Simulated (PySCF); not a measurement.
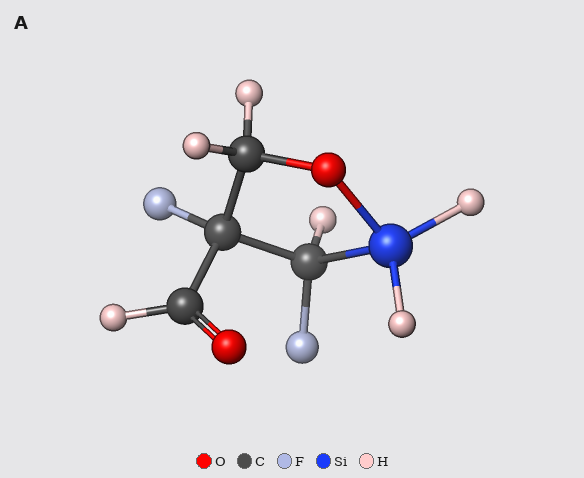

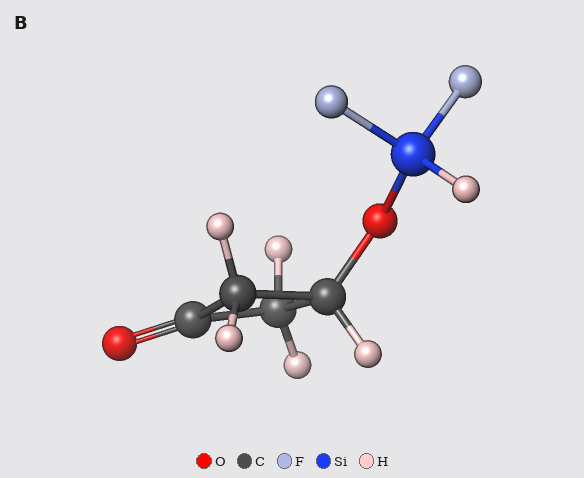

2 stationary structures of one formula. Geometries: GFN2-xTB. Electronic energies: PBE0/pcSseg-1 (PySCF 2.14.0), without zero-point energy. No frequency run is at hand to confirm each as a minimum. Each is one conformer, not always the lowest.

### Are they conformers, stereoisomers or constitutional isomers?

They are constitutional isomers of C4H6F2O2Si: A `O=C[C@@]1(F)CO[SiH2][C@H]1F`, B `O=C1CC(O[SiH](F)F)C1`.

### Rank them by energy, lowest first.

B is lowest; A lies 88.6 kcal/mol above it.

The geometry is semi-empirical. Around Si such bond lengths and angles can be off by a tenth of an ångström or more and by several degrees, and values that hang on the shape move with them.

Of two timed runs behind this (PBE0/pcSseg-1 NMR shielding; inputs of 15 atoms), the shorter took 57 s of wall time and the longer 73 s, on one thread of Arm Neoverse N1. The hosts were shared with other jobs, which can slow a run.
